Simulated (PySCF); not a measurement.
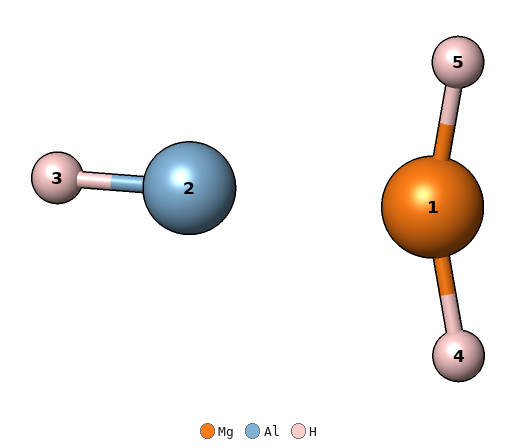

Numbered structure. The geometry was computed by an optimisation with PBE0-D4/def2-TZVP. No frequency run is at hand to confirm it as a minimum.

Estimate the angles H4–Mg1–H5.

```csv
angle,degrees
H4–Mg1–H5,158.7
```

Timing: the PBE0-D4/def2-TZVP run behind this (5 atoms in its input) took 20 s of wall time on 2 threads of Arm Neoverse V2. The host was shared with other jobs, which can slow a run.
